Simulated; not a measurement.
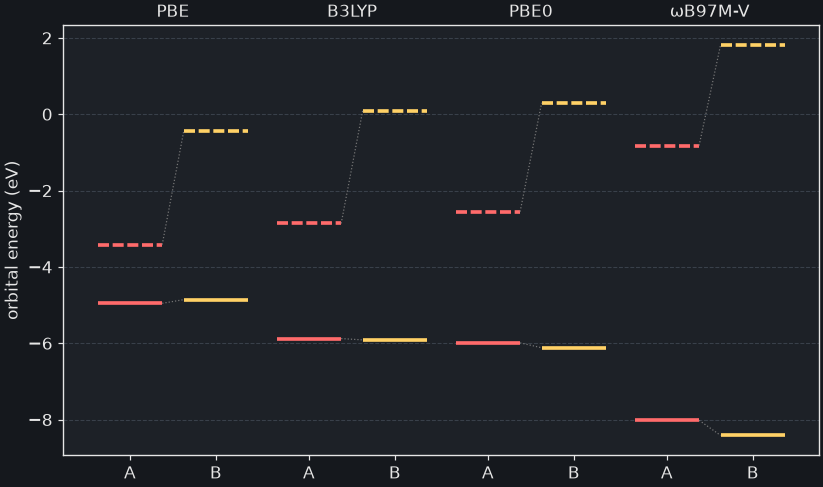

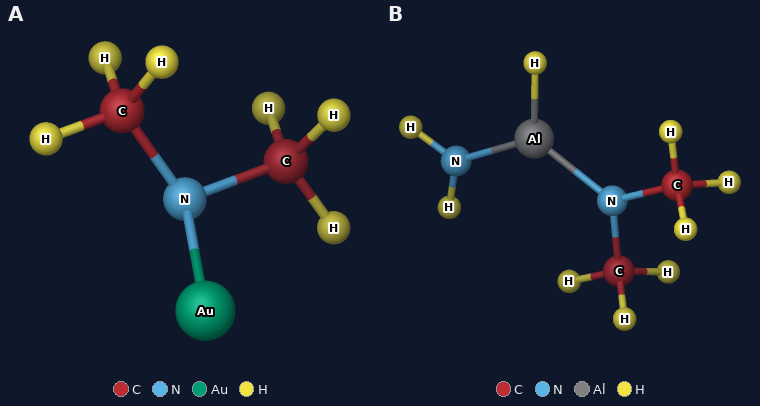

One change: A, C₂H₆AuN (SMILES C[N](C)[Au]), becomes B, C₂H₉AlN₂ (SMILES C[N](C)[AlH][NH2]). Au on N is replaced by AlNH₃ (bound through Al). HOMO (solid) and LUMO (dashed) computed in def2-TZVPP at PBE0-D4/def2-TZVP geometries, both minima by their frequencies, gas phase. Empty levels above zero depend strongly on the basis.

Q: What does the change do to HOMO and LUMO?

A: PBE: the HOMO rises by 0.10 eV, the LUMO rises by 2.97 eV, and the separation goes from 1.54 to 4.41 eV. B3LYP: the HOMO falls by 0.03 eV, the LUMO rises by 2.95 eV, and the separation goes from 3.02 to 6.00 eV. PBE0: the HOMO falls by 0.13 eV, the LUMO rises by 2.85 eV, and the separation goes from 3.44 to 6.42 eV. ωB97M-V: the HOMO falls by 0.39 eV, the LUMO rises by 2.64 eV, and the separation goes from 7.20 to 10.23 eV.

Q: Do the functionals agree on the effect?

A: Not on every direction; the HOMO shift lies between −0.39 and 0.10 eV and the LUMO shift between 2.64 and 2.97 eV, while the separations themselves differ by up to 5.8 eV between functionals.

Caveats: core potentials past krypton; spin-orbit coupling is left out, and with Au it can shift these values; one conformer of each flexible molecule.
